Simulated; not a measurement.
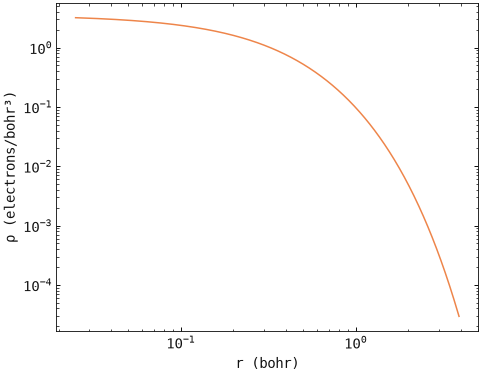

The neutral helium atom in the configuration 1s2. Method: non-relativistic Kohn-Sham, LDA (Slater exchange, Perdew-Wang correlation), spin-polarised, spherical densities, point nucleus; computed with the in-house radial solver.

The plot shows the electron density ρ(r) on a logarithmic scale.

> Describe it and give its main numbers.

The density falls from 3.2 electrons/bohr³ at the inner end (r = 0.025 bohr) to 0.001 at r = 2.57 bohr, a common measure of the size of an atom or ion. The highest occupied orbital, 1s (⟨r⟩ = 0.959 bohr, −15.5 eV), is also the most diffuse and sets the fall-off far out: over the last part drawn ln ρ falls by 2.6 per bohr, against 2√(−2ε) = 2.1 for the pure exponential. At the nucleus d ln ρ/dr is −4.0 per bohr, near the cusp value −2Z = −4.

Run time: the run behind this needed 0.08 s of wall time on one thread (processor not recorded).
